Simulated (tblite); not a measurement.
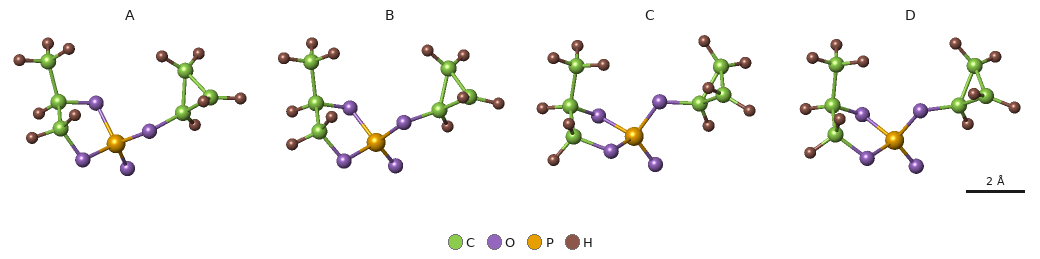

4 geometries from one relaxation of C6H11O4P, in shuffled order. The picture is a ball-and-stick view, seen face on.

These are results of tblite 0.8.0, GFN2-xTB geometry optimisation, gas phase, not measurements. 

Order the frames from highest to lowest energy.

Answer. A, B, D, C. They are steps 0, 34, 56, 123, at +0.301 eV, +0.071 eV, +0.017 eV relative to the last. The largest move after the best rigid fit is that of an O atom, 1.20 Å. By element the largest moves are O 1.20 Å, H 1.12 Å, C 0.62 Å, P 0.27 Å. Among the contacts that change: O–P 1.498 → 1.451 Å, C–O 1.436 → 1.408 Å, O–P 1.629 → 1.603 Å, C–H 1.106 → 1.087 Å. Among the angles between lasting bonds that change: O–C–H 117.1° → 112.5°, C–O–P 108.1° → 112.2°, C–C–O 104.0° → 107.2°. Groups turn about C–C by about 65°, O–P by about 65°, C–O by about 55°. After 123 geometry steps the energy has fallen by 0.301 eV.
